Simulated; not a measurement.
Ac²⁺ (Z = 89, 87 electrons); electrons: [Rn] 7s1 (high spin). It is put inside a hard spherical wall of varying radius. Computed with the in-house radial solver: scalar-relativistic Kohn-Sham, r2SCAN, spin-polarised, spherical densities, finite nucleus. Wanted, and plotted below: the outer orbital energies (spin up), on a scale that is linear within ±10 eV and logarithmic beyond.

The levels rise as the wall closes in: 7s↑ goes from −15.0 eV at 15 bohr to 232.9 eV at 2 bohr and passes zero between 7 and 3.5 bohr. On compression 6d↑ drops below 7s↑ between 7 and 3.5 bohr; the level of higher l rises less. The fastest to rise is 7p↑ (by 298.7 eV), the slowest 6s↑ (by 68.9 eV): the wall presses hardest on the most extended orbitals.

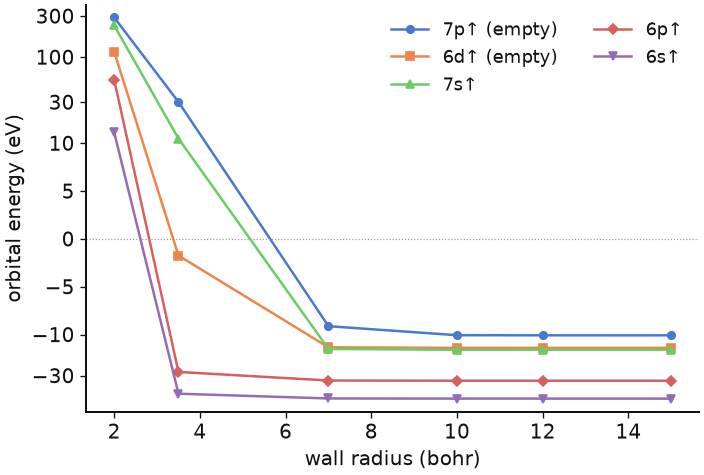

Cost: 6 timed runs behind this took 0.26 to 0.36 s of wall time each (median 0.28 s), on one thread (processor not recorded).
